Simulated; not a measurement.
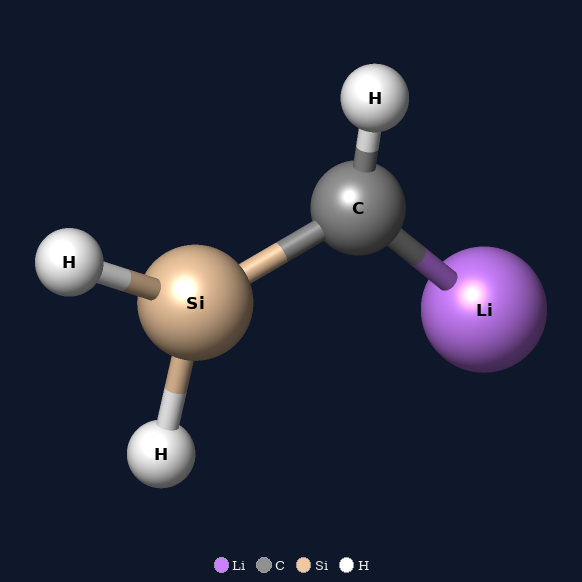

Ball-and-stick drawing of a structure. Every bond is drawn as one stick, whatever its order.

The computed structure is the end point of a PBE0-D4/def2-TZVP optimisation. No frequency run is at hand to confirm it as a minimum.

What does the picture show?

Formula CH3LiSi. The point group is Cs. All atoms lie on one plane. Coordination: 1 C trigonal planar; 1 Si trigonal planar.

Timing: the PBE0-D4/def2-TZVP run behind this (6 atoms in its input) needed 11 s of wall time on 2 threads of Arm Neoverse V2. The host was shared, so the time is rough. The program was a development build.
